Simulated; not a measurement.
# Single-point calculation, with input and output: Ga46Ti2O72 (part 1 of 2)

System: Ga46Ti2O72 (defect cell, 120 atoms in the cell).
Method: DFT, HSE06, PAW, plane waves (unnamed code).

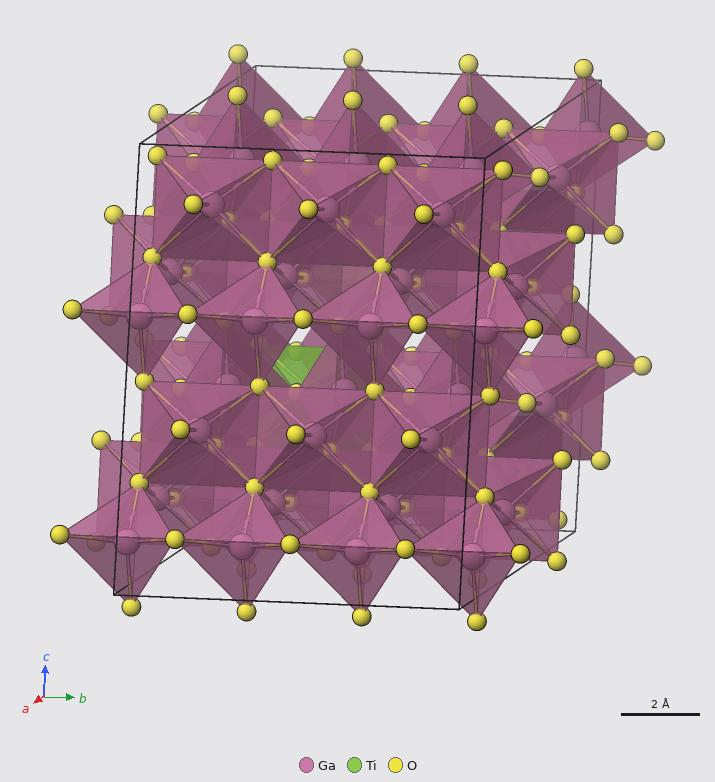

**Figure 1.** The input geometry (polyhedral view of the cell of the calculation, seen slightly off an axis; polyhedra are completed across the faces of the cell). An atom can appear more than once, as a periodic image.

## Input
```yaml
crystal:
  lattice:
    - [12.277475, 0.000000, 0.000875]
    - [0.000000, 9.141769, 0.000000]
    - [-2.757181, 0.000000, 11.289146]
  atoms:
    - { symbol: Ga, position: [0.410440, 0.166319, 0.102863] }
    - { symbol: Ga, position: [0.409420, 0.162280, 0.605377] }
    - { symbol: Ga, position: [0.410842, 0.500309, 0.102262] }
    - { symbol: Ga, position: [0.411036, 0.834137, 0.101846] }
    - { symbol: Ga, position: [0.407641, 0.833713, 0.601553] }
    - { symbol: Ga, position: [0.157764, 0.165942, 0.156271] }
    - { symbol: Ga, position: [0.159206, 0.166343, 0.657291] }
    - { symbol: Ga, position: [0.157546, 0.501213, 0.155715] }
    - { symbol: Ga, position: [0.156064, 0.499715, 0.658751] }
    - { symbol: Ga, position: [0.157607, 0.833979, 0.155342] }
    - { symbol: Ga, position: [0.159677, 0.833126, 0.656636] }
    - { symbol: Ga, position: [0.090883, 0.999958, 0.397836] }
    - { symbol: Ga, position: [0.090984, 0.999971, 0.897107] }
    - { symbol: Ga, position: [0.089619, 0.333903, 0.398763] }
    - { symbol: Ga, position: [0.090626, 0.332991, 0.898391] }
    - { symbol: Ga, position: [0.091639, 0.667146, 0.398101] }
    - { symbol: Ga, position: [0.090321, 0.666878, 0.897243] }
    - { symbol: Ga, position: [0.909053, 0.000228, 0.102147] }
    - { symbol: Ga, position: [0.910316, 0.999650, 0.602327] }
    - { symbol: Ga, position: [0.909309, 0.333435, 0.102310] }
    - { symbol: Ga, position: [0.909224, 0.332488, 0.601983] }
    - { symbol: Ga, position: [0.909262, 0.666963, 0.102395] }
    - { symbol: Ga, position: [0.909387, 0.667117, 0.601767] }
    - { symbol: Ga, position: [0.659866, 0.999809, 0.156827] }
    - { symbol: Ga, position: [0.659882, 0.998903, 0.657599] }
    - { symbol: Ga, position: [0.659779, 0.333210, 0.156702] }
    - { symbol: Ga, position: [0.661777, 0.332633, 0.659252] }
    - { symbol: Ga, position: [0.659788, 0.667139, 0.156873] }
    - { symbol: Ga, position: [0.661637, 0.666082, 0.658275] }
    - { symbol: Ga, position: [0.341301, 0.997956, 0.341506] }
    - { symbol: Ga, position: [0.341215, 0.999888, 0.843599] }
    - { symbol: Ga, position: [0.340817, 0.331849, 0.846358] }
    - { symbol: Ga, position: [0.340987, 0.671551, 0.336052] }
    - { symbol: Ga, position: [0.340849, 0.668157, 0.845506] }
    - { symbol: Ga, position: [0.593037, 0.164955, 0.397523] }
    - { symbol: Ga, position: [0.590716, 0.166633, 0.897998] }
    - { symbol: Ga, position: [0.594232, 0.501816, 0.397485] }
    - { symbol: Ga, position: [0.590653, 0.500043, 0.898051] }
    - { symbol: Ga, position: [0.590763, 0.832985, 0.397035] }
    - { symbol: Ga, position: [0.590485, 0.833299, 0.897445] }
    - { symbol: Ga, position: [0.841548, 0.166676, 0.342820] }
    - { symbol: Ga, position: [0.841703, 0.166347, 0.843348] }
    - { symbol: Ga, position: [0.841761, 0.500244, 0.342590] }
    - { symbol: Ga, position: [0.842035, 0.499970, 0.843826] }
    - { symbol: Ga, position: [0.841289, 0.833440, 0.343093] }
    - { symbol: Ga, position: [0.841590, 0.833366, 0.843319] }
    - { symbol: Ti, position: [0.403467, 0.498519, 0.600469] }
    - { symbol: Ti, position: [0.343080, 0.332418, 0.343536] }
    - { symbol: O, position: [0.338118, 0.166146, 0.446525] }
    - { symbol: O, position: [0.333670, 0.165902, 0.946633] }
    - { symbol: O, position: [0.332711, 0.501374, 0.442863] }
    - { symbol: O, position: [0.334580, 0.500306, 0.945874] }
    - { symbol: O, position: [0.334875, 0.832211, 0.444379] }
    - { symbol: O, position: [0.333815, 0.834070, 0.945880] }
    - { symbol: O, position: [0.327619, 0.166574, 0.219681] }
    - { symbol: O, position: [0.327329, 0.166835, 0.720279] }
    - { symbol: O, position: [0.327649, 0.500488, 0.218316] }
    - { symbol: O, position: [0.326638, 0.499018, 0.719905] }
    - { symbol: O, position: [0.326931, 0.834612, 0.217134] }
    - { symbol: O, position: [0.327584, 0.832071, 0.719239] }
    - { symbol: O, position: [0.004187, 0.166787, 0.373038] }
    - { symbol: O, position: [0.004054, 0.166483, 0.872173] }
    - { symbol: O, position: [0.004106, 0.500976, 0.373040] }
    - { symbol: O, position: [0.004241, 0.499800, 0.872225] }
    - { symbol: O, position: [0.004308, 0.833255, 0.373064] }
    - { symbol: O, position: [0.003914, 0.833598, 0.871705] }
    - { symbol: O, position: [0.165941, 0.000466, 0.054484] }
    - { symbol: O, position: [0.168429, 0.000201, 0.554491] }
    - { symbol: O, position: [0.166101, 0.333261, 0.055846] }
    - { symbol: O, position: [0.169266, 0.334487, 0.555299] }
    - { symbol: O, position: [0.165950, 0.667069, 0.054208] }
    - { symbol: O, position: [0.169170, 0.664629, 0.555212] }
    - { symbol: O, position: [0.833946, 0.000239, 0.445501] }
    - { symbol: O, position: [0.833984, 0.000034, 0.945019] }
    - { symbol: O, position: [0.833886, 0.333469, 0.445104] }
    - { symbol: O, position: [0.834437, 0.333234, 0.945180] }
    - { symbol: O, position: [0.833346, 0.666575, 0.445134] }
    - { symbol: O, position: [0.834540, 0.666688, 0.945205] }
    - { symbol: O, position: [0.173985, 0.001350, 0.281389] }
    - { symbol: O, position: [0.173871, 0.999734, 0.780793] }
    - { symbol: O, position: [0.173782, 0.334230, 0.282651] }
    - { symbol: O, position: [0.173626, 0.333630, 0.781737] }
    - { symbol: O, position: [0.173698, 0.666877, 0.280549] }
    - { symbol: O, position: [0.173755, 0.665892, 0.781109] }
    - { symbol: O, position: [0.827206, 0.000005, 0.219142] }
    - { symbol: O, position: [0.826989, 0.999717, 0.718438] }
    - { symbol: O, position: [0.827376, 0.333470, 0.219078] }
    - { symbol: O, position: [0.827786, 0.332883, 0.719280] }
    - { symbol: O, position: [0.827202, 0.666809, 0.219068] }
    - { symbol: O, position: [0.827774, 0.666113, 0.719032] }
    - { symbol: O, position: [0.497416, 0.000391, 0.128385] }
    - { symbol: O, position: [0.496784, 0.997621, 0.628350] }
    - { symbol: O, position: [0.496821, 0.333278, 0.128948] }
    - { symbol: O, position: [0.493030, 0.335866, 0.625801] }
    - { symbol: O, position: [0.496895, 0.667015, 0.128039] }
    - { symbol: O, position: [0.492635, 0.660958, 0.624701] }
    - { symbol: O, position: [0.503586, 0.000252, 0.372361] }
    - { symbol: O, position: [0.503320, 0.000119, 0.872228] }
    - { symbol: O, position: [0.504500, 0.334278, 0.372864] }
    - { symbol: O, position: [0.502973, 0.333376, 0.870931] }
    - { symbol: O, position: [0.503319, 0.665416, 0.373007] }
    - { symbol: O, position: [0.502854, 0.666516, 0.870070] }
    - { symbol: O, position: [0.666035, 0.166817, 0.054631] }
    - { symbol: O, position: [0.663318, 0.167164, 0.555310] }
    - { symbol: O, position: [0.665487, 0.500099, 0.054665] }
    - { symbol: O, position: [0.664186, 0.498645, 0.555341] }
    - { symbol: O, position: [0.665634, 0.833166, 0.054259] }
    - { symbol: O, position: [0.663684, 0.831754, 0.554812] }
    - { symbol: O, position: [0.673479, 0.167178, 0.280702] }
    - { symbol: O, position: [0.672476, 0.166999, 0.780664] }
    - { symbol: O, position: [0.673618, 0.499919, 0.280329] }
    - { symbol: O, position: [0.672687, 0.499774, 0.780831] }
    - { symbol: O, position: [0.673103, 0.833183, 0.280746] }
    - { symbol: O, position: [0.672601, 0.832007, 0.780522] }
    - { symbol: O, position: [0.996419, 0.166768, 0.128282] }
    - { symbol: O, position: [0.997373, 0.166665, 0.627259] }
    - { symbol: O, position: [0.996282, 0.500159, 0.127935] }
    - { symbol: O, position: [0.995740, 0.499676, 0.627124] }
    - { symbol: O, position: [0.996293, 0.833694, 0.127900] }
    - { symbol: O, position: [0.997653, 0.832840, 0.627010] }
  symmetry: { detect: false }
kpoints:
  mp_grid: { grid: [1, 1, 1], shift: [0.25, 0.25, 0.25] }
hamiltonian:
  xc: hse06
scf:
  occupations: { method: fermi_dirac, width: 0.01 }
output:
  forces: true
  eigenvalues: true
  populations: true
  eigenstates: { kpoints: [[0.25, 0.25, 0.25]], e_range: [-6.0, 6.0], localisation: true }
  write_density: true
  write_potential: true
  elf: true
  volumetric_format: npy
```

Hardware: 1 × NVIDIA H100 80GB HBM3, 4 threads of AMD EPYC, 65 GiB of memory available, shared host.

Launched with:
```bash
dft run in.yaml --threads 4 --pin off --max-ram 61750MiB --runs-dir r --events-out ev --progress --plain --backend cuda --devices 0, --max-vram 37GiB
```

## What the program printed
```
Pseudopotentials: kind: paw
Functional definition: HSE06
  parameter a = 0.25
  parameter omega = 0.11/bohr
  exchange = pbe_x - a*pbe_x_sr(omega) + a*exact_x_sr(omega)
  correlation = pbe_c
Crystal: 120 atoms, lattice volume = 1267.091 Å³
Basis set: ecut = 420 eV, 24771 PW (Γ), exchange–correlation on 180×128×160 points (8 copies of the dense FFT grid, shifted against one another)
Bands: 647, of which v1, the nominal top of the filled ones, is band 527 counted from 1 (526 counted from 0)
Symmetry: 1 space group operations
k-points: 1
Non-local potential: Ga, projectors of the file, l = 0: 2, l = 1: 2, l = 2: 3, l = 3: 1
Non-local potential: Ti, projectors of the file, l = 0: 3, l = 1: 2, l = 2: 3, l = 3: 1
Non-local potential: O, projectors of the file, l = 0: 2, l = 1: 2, l = 2: 1
PAW form: soft (Blöchl's): semilocal exchange-correlation on the pseudo side does not see the compensation charge
PAW frozen core: Ga, regenerated for the run's functional, and the local potential with it (the file was generated under x = pbe(κ = 0.804, μ = 0.2195149727645171), c = pbe(β = 0.06672455060314922))
PAW frozen core: Ti, regenerated for the run's functional, and the local potential with it (the file was generated under x = pbe(κ = 0.804, μ = 0.2195149727645171), c = pbe(β = 0.06672455060314922))
PAW frozen core: O, regenerated for the run's functional, and the local potential with it (the file was generated under x = pbe(κ = 0.804, μ = 0.2195149727645171), c = pbe(β = 0.06672455060314922))
PAW one-centre angular grid: Ga, 590 points (default); XC on 64 Gauss nodes
PAW one-centre angular grid: Ti, 590 points (default); XC on 64 Gauss nodes
PAW one-centre angular grid: O, 110 points (default); XC on 96 Gauss nodes
Initial density: superposition of atomic densities (neutral atoms: chi_scale 0, normalization atom), corrected by the library's trained network
Initial wavefunctions: pseudopotential atomic-orbital guess
Functional: x = pbe(κ = 0.804, μ = 0.2195149727645171), c = pbe(β = 0.06672455060314922), warm-up for x = pbe(κ = 0.804, μ = 0.2195149727645171) + 0.25 (exact − pbe) at short range (hse, ω = 0.20786987370883472 Å⁻¹), c = pbe(β = 0.06672455060314922); HSE06 as pw.x's `hse` composes it (authors' and Libxc's form: `xc: wpbeh`)
SCF iter   1: F=—  HF=-219918.459817 eV  |F-HF|=—  |Δ(HF+E_count)|=         —  Δρ=2.30e-2  dr2=1.28e1  ethr=1.77e-3  ⟨swp⟩=12.0  Hψ=2800  notcnv=0
preconditioner: auto → none  [insulator: Δε(μ)=0.221 eV  Ē_g=17.191 eV  σ=0.010 eV  W_gap=1.00  n_scr=386 (ndim 8)  ℏωp=33.6 eV  f_vac=0.013  D(μ)=0.01/eV (n_scr^D=0)]
SCF iter   2: F=—  HF=-219930.907682 eV  |F-HF|=—  |Δ(HF+E_count)|=    1.24e1  Δρ=3.40e-2  dr2=4.71e1  ethr=1.22e-3  ⟨swp⟩=11.0  Hψ=1739  notcnv=0  defer=16  recentre
SCF iter   3: F=—  HF=-219919.293069 eV  |F-HF|=—  |Δ(HF+E_count)|=    1.16e1  Δρ=1.72e-2  dr2=8.46e0  ethr=1.22e-3  ⟨swp⟩=10.0  Hψ=1925  notcnv=0
SCF iter   4: F=—  HF=-219918.524911 eV  |F-HF|=—  |Δ(HF+E_count)|=   7.68e-1  Δρ=1.38e-2  dr2=5.41e0  ethr=8.03e-4  ⟨swp⟩=5.0  Hψ=1320  notcnv=0
SCF iter   5: F=—  HF=-219918.048274 eV  |F-HF|=—  |Δ(HF+E_count)|=   4.77e-1  Δρ=1.12e-2  dr2=3.79e0  ethr=5.13e-4  ⟨swp⟩=7.0  Hψ=1375  notcnv=0  defer=1
SCF iter   6: F=—  HF=-219917.805923 eV  |F-HF|=—  |Δ(HF+E_count)|=   2.42e-1  Δρ=1.36e-2  dr2=5.20e0  ethr=3.59e-4  ⟨swp⟩=6.0  Hψ=1375  notcnv=0
SCF iter   7: F=—  HF=-219917.736469 eV  |F-HF|=—  |Δ(HF+E_count)|=   6.95e-2  Δρ=6.88e-3  dr2=1.14e0  ethr=3.59e-4  ⟨swp⟩=3.0  Hψ=1296  notcnv=0
SCF iter   8: F=—  HF=-219917.744969 eV  |F-HF|=—  |Δ(HF+E_count)|=   8.50e-3  Δρ=7.23e-3  dr2=1.36e0  ethr=1.08e-4  ⟨swp⟩=5.0  Hψ=1303  notcnv=0  defer=1
SCF iter   9: F=—  HF=-219917.711312 eV  |F-HF|=—  |Δ(HF+E_count)|=   3.37e-2  Δρ=3.69e-3  dr2=3.61e-1  ethr=1.08e-4  ⟨swp⟩=5.0  Hψ=1304  notcnv=0
SCF iter  10: F=—  HF=-219917.750287 eV  |F-HF|=—  |Δ(HF+E_count)|=   3.90e-2  Δρ=1.18e-2  dr2=3.75e0  ethr=3.42e-5  ⟨swp⟩=7.0  Hψ=1336  notcnv=0  defer=3  recentre
iter 11 solved again at ethr=2.71e-6 eV; its pass at ethr=3.42e-5 eV (dr2=2.86e-2 eV) is discarded
SCF iter  11: F=—  HF=-219917.703554 eV  |F-HF|=—  |Δ(HF+E_count)|=   4.67e-2  Δρ=1.39e-3  dr2=2.86e-2  ethr=2.71e-6  ⟨swp⟩=6.0  Hψ=2670  notcnv=0  defer=10
SCF iter  12: F=—  HF=-219917.709854 eV  |F-HF|=—  |Δ(HF+E_count)|=   6.30e-3  Δρ=4.34e-3  dr2=5.11e-1  ethr=2.71e-6  ⟨swp⟩=7.0  Hψ=1399  notcnv=0  defer=7  recentre
SCF iter  13: F=—  HF=-219917.702227 eV  |F-HF|=—  |Δ(HF+E_count)|=   7.63e-3  Δρ=1.09e-3  dr2=1.94e-2  ethr=2.71e-6  ⟨swp⟩=6.0  Hψ=1324  notcnv=0  defer=4
SCF iter  14: F=—  HF=-219917.702180 eV  |F-HF|=—  |Δ(HF+E_count)|=   4.69e-5  Δρ=1.25e-3  dr2=4.30e-2  ethr=1.84e-6  ⟨swp⟩=6.0  Hψ=1263  notcnv=0  defer=5
SCF iter  15: F=—  HF=-219917.701780 eV  |F-HF|=—  |Δ(HF+E_count)|=   4.00e-4  Δρ=8.85e-4  dr2=2.21e-2  ethr=1.84e-6  ⟨swp⟩=5.0  Hψ=1233  notcnv=0  defer=5
SCF iter  16: F=—  HF=-219917.701514 eV  |F-HF|=—  |Δ(HF+E_count)|=   2.66e-4  Δρ=1.79e-4  dr2=8.44e-4  ethr=1.84e-6  ⟨swp⟩=5.0  Hψ=1199  notcnv=0  defer=4
SCF iter  17: F=—  HF=-219917.701497 eV  |F-HF|=—  |Δ(HF+E_count)|=   1.72e-5  Δρ=6.87e-5  dr2=9.82e-5  ethr=8.01e-8  ⟨swp⟩=4.0  Hψ=1206  notcnv=0  defer=7
SCF iter  18: F=—  HF=-219917.701495 eV  |F-HF|=—  |Δ(HF+E_count)|=   2.53e-6  Δρ=7.67e-5  dr2=1.55e-4  ethr=9.32e-9  ⟨swp⟩=5.0  Hψ=1191  notcnv=0  defer=3
SCF iter  19: F=—  HF=-219917.701493 eV  |F-HF|=—  |Δ(HF+E_count)|=   1.75e-6  Δρ=2.34e-5  dr2=1.43e-5  ethr=9.32e-9  ⟨swp⟩=4.0  Hψ=1190  notcnv=0  defer=5
Initial density: handed on by an earlier stage of this run
Initial wavefunctions: those handed on with the density
Functional: x = pbe(κ = 0.804, μ = 0.2195149727645171) + 0.25 (exact − pbe) at short range (hse, ω = 0.20786987370883472 Å⁻¹), c = pbe(β = 0.06672455060314922); HSE06 as pw.x's `hse` composes it (authors' and Libxc's form: `xc: wpbeh`)
Exchange kernel: α = 0.2500, screened, ω = 0.2079 Å⁻¹, Wigner–Seitz truncation, v(0) = 933.6436 eV·Å³, q-mesh 1×1×1, nearest image of the exchange supercell L = 9.14 Å, pair-density grid 60×45×54, without the augmentation charges, whose exchange is taken in its separable form (sized by the pseudopotential files, 80×64×80 at the most), smooth part of the exchange summed in real space on grids 70×42
Frozen-core exchange: fock
preconditioner: auto → none  [insulator: Δε(μ)=0.487 eV  Ē_g=20.437 eV  σ=0.010 eV  W_gap=1.00  n_scr=386 (ndim 8)  ℏωp=33.6 eV  f_vac=0.012  D(μ)=0.00/eV (n_scr^D=0)]
hybrid outer 1: dexx = +5.045e-1 eV, tail = 4.51e-1 eV
preconditioner: auto → none  [insulator: Δε(μ)=0.322 eV  Ē_g=20.303 eV  σ=0.010 eV  W_gap=1.00  n_scr=386 (ndim 8)  ℏωp=33.6 eV  f_vac=0.016  D(μ)=0.00/eV (n_scr^D=0)]
hybrid outer 2: dexx = +1.337e-2 eV, tail = 4.79e-2 eV, Δε = 2.73e-1 eV (about 1.83e-1 eV left of the loop's levels), ΔF = 1.74e-1 eV/Å (tail 4.82e-1)
preconditioner: auto → none  [insulator: Δε(μ)=0.288 eV  Ē_g=20.308 eV  σ=0.010 eV  W_gap=1.00  n_scr=386 (ndim 8)  ℏωp=33.6 eV  f_vac=0.017  D(μ)=0.00/eV (n_scr^D=0)]
hybrid outer 3: dexx = +1.967e-3 eV, tail = 1.01e-2 eV, Δε = 1.34e-1 eV (about 1.72e-1 eV left of the loop's levels), ΔF = 1.12e-1 eV/Å (tail 4.97e-1)
preconditioner: auto → none  [insulator: Δε(μ)=0.274 eV  Ē_g=20.313 eV  σ=0.010 eV  W_gap=1.00  n_scr=386 (ndim 8)  ℏωp=33.6 eV  f_vac=0.017  D(μ)=0.00/eV (n_scr^D=0)]
hybrid outer 4: dexx = +5.004e-4 eV, tail = 2.33e-3 eV, Δε = 6.43e-2 eV (about 8.79e-2 eV left of the loop's levels), ΔF = 6.05e-2 eV/Å (tail 2.71e-1)
preconditioner: auto → none  [insulator: Δε(μ)=0.269 eV  Ē_g=20.316 eV  σ=0.010 eV  W_gap=1.00  n_scr=386 (ndim 8)  ℏωp=33.6 eV  f_vac=0.017  D(μ)=0.00/eV (n_scr^D=0)]
hybrid outer 5: dexx = +1.643e-4 eV, tail = 6.11e-4 eV, Δε = 3.07e-2 eV (about 4.11e-2 eV left of the loop's levels), ΔF = 3.09e-2 eV/Å (tail 1.39e-1)
preconditioner: auto → none  [insulator: Δε(μ)=0.267 eV  Ē_g=20.318 eV  σ=0.010 eV  W_gap=1.00  n_scr=386 (ndim 8)  ℏωp=33.6 eV  f_vac=0.017  D(μ)=0.00/eV (n_scr^D=0)]
hybrid outer 6: dexx = +2.272e-4 eV, tail = inf eV, Δε = 2.27e-2 eV (about 2.63e-2 eV left of the loop's levels), ΔF = 2.58e-2 eV/Å (tail inf)
preconditioner: auto → none  [insulator: Δε(μ)=0.266 eV  Ē_g=20.318 eV  σ=0.010 eV  W_gap=1.00  n_scr=386 (ndim 8)  ℏωp=33.6 eV  f_vac=0.017  D(μ)=0.00/eV (n_scr^D=0)]
Mixer restart at iter 8: flushing history
SCF iter  21: F=—  HF=-219931.482626 eV  |F-HF|=—  |Δ(HF+E_count)|=   1.28e-9  Δρ=3.21e-7  dr2=1.51e-9  ethr=7.64e-12 (applied; sched 1.00e-12)  ⟨swp⟩=10.0  Hψ=1183  notcnv=0
SCF iter  22: F=-219931.482626 eV  HF=-219931.482626 eV  |F-HF|=2.04e-10  |Δ(HF+E_count)|=  4.66e-10  Δρ=1.42e-7  dr2=1.66e-10  ethr=7.81e-12 (applied; sched 1.00e-12)  ⟨swp⟩=10.0  Hψ=1200  notcnv=0
SCF 8 converged in 22 iterations: F = -219931.482626 eV  dr2 = 1.66e-10
  Residual-converged pass: ⟨swp⟩=4.0  Hψ=1469  notcnv=0  max |occ|·‖R‖ = 1.5e-7 eV (tolerance 2.7e-7 eV)  dr2=1.68e-10  dr2_onsite=3.38e-11  max |Δocc| = 2.9e-14
  greatest PAW one-centre occupation: 0.999 electrons in one spin orbital (limit 2), on the Ti atom at site 46 (counted from 0), in its partial waves of l = 0
hybrid outer 7: dexx = +5.650e-4 eV, tail = 3.26e-4 eV, Δε = 1.51e-2 eV (about 6.96e-2 eV left of the loop's levels), ΔF = 1.64e-2 eV/Å (tail 7.55e-2)
```

Cost: the HSE06 single point behind this (120 atoms in its input) took 4.9 min (wall time) on one NVIDIA H100 GPU, with 4 threads of AMD EPYC 7R13. The machine was shared with other jobs. The unnamed code was a development build.
